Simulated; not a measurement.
## 1T-MnSSe 3 layers, AA: dipole of the cell against applied field, fitted and tested on a withheld row

System: 1T-MnSSe 3 layers, AA, 3 Se, 3 Mn and 3 S in the cell. Cell as run: a = 3.486, b = 3.486, c = 31.506 Å, angles 90.0, 90.0, 120.0°, 9 atoms. From the study “3-layer 1T-MnSSe (AA) in a perpendicular field”.

Method: plane-wave DFT, PBE+U-D3(BJ), built-in PAW; response to a field along the normal, atoms held. The program's warnings: dispersion switch in reach, filled band counts differ across k points and stability check not made. There is no gap over 0.03 eV, with or without the field. Spin-orbit coupling is left out.

The table, with one value held back:

| applied field (V/Å) | dipole of the cell (e·Å) |
| --- | --- |
| -0.25 | -0.2644 |
| -0.03 | -0.0647 |
| 0 | -0.0375 |
| 0.03 | -0.0102 |
| 0.15 | ? |
| 0.25 | 0.1897 |

**Question.** What dipole of the cell should the row at applied field = 0.15 V/Å hold? Fit a suitable law to the other rows.

**Law.** In a weak field the induced dipole is proportional to the field, so the points should lie on a straight line whose intercept is the permanent dipole. In symbols, p = c0 + c1 F, with dipole of the cell in e·Å.

**Fit.** Least squares on 5 rows: the means are 0 for F and -0.03742 for the value; the sums about the means are Sxx = 0.1268 and Sxy = 0.11516. So c1 = Sxy/Sxx = 0.908202 and c0 = -0.03742 − c1 × 0 = -0.03742.

| applied field (V/Å) | computed | fit | computed − fit |
| --- | --- | --- | --- |
| -0.25 | -0.2644 | -0.26447 | 0.00007 |
| -0.03 | -0.0647 | -0.06467 | -0.00003 |
| 0 | -0.0375 | -0.03742 | -0.00008 |
| 0.03 | -0.0102 | -0.01017 | -0.00003 |
| 0.25 | 0.1897 | 0.18963 | 0.00007 |

The slope, 0.908 e Å²/V, is the response of the cell; times 14.40 eV Å it is a polarisability volume α of 13.1 Å³. Over the cell's area of 10.52 Å², 4πα/A = 15.6 Å, which in a slab model is d (1 − 1/ε).

**Prediction.** At applied field = 0.15 V/Å the law predicts 0.09881 e·Å. The computed value is 0.0988 e·Å, within one unit of its last digit of the prediction. The row lies between fitted rows, so this is an interpolation. The miss is of the size of the rounding of the printed values.

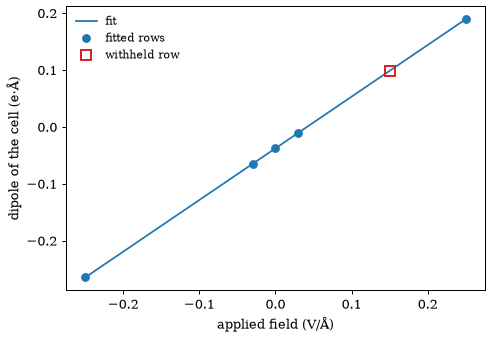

The rows, the fitted law and the withheld row.

Measured cost of this study's runs, whether or not they are used above (PBE+U-D3(BJ), spin-polarised, MnSeS, 9 atoms, k-mesh 18×18×1, cutoff 420 eV), all on 4 threads of Arm Neoverse V1, shared host:

| run | runs | wall time |
| --- | --- | --- |
| SCF, bands and DOS | 2 | 3.5 to 3.7 min each |
| SCF and bands | 4 | 3 to 3.3 min each |

[Hosts, paths, dates, database ids (printed as entryN), source tags and the programs' standing remarks are cut or masked in the printed files.]

[Maps of the electrostatic potential energy from the program leave out the sawtooth potential of an applied field or a dipole correction, so their vacuum need not be flat; planar profiles and work functions include it.]
